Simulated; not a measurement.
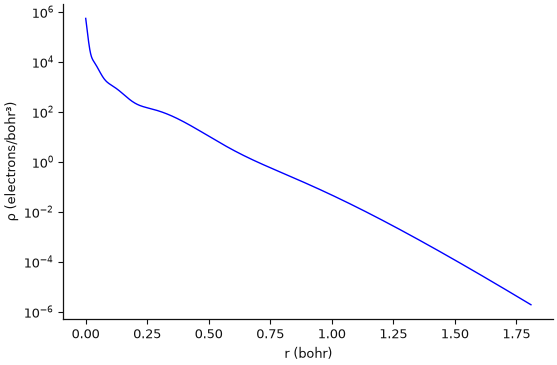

System: Am³⁴⁺ (Z = 95, 61 electrons), configuration [Kr] 4d10 4f13.5 5s1 5d0.5 (4f: 7 up, 6.5 down, 5s: 1 up, 0 down, 5d: 0.5 up, 0 down). Method: non-relativistic Kohn-Sham, PBE, spin-polarised, spherical densities, point nucleus; computed with the in-house radial solver.

The plot shows the electron density ρ(r) on a logarithmic scale.

Read the plot.

Answer. The density falls from 560000 electrons/bohr³ at the inner end (r = 0.00053 bohr) to 0.001 at r = 1.33 bohr, a common measure of the size of an atom or ion. At the nucleus d ln ρ/dr is −190 per bohr, near the cusp value −2Z = −190. The steps in the slope mark the shells; the radial density has its minima at 0.020, 0.082 and 0.22 bohr.

Time and hardware: the run behind this took 0.2 s (wall time) on one thread (processor not recorded).
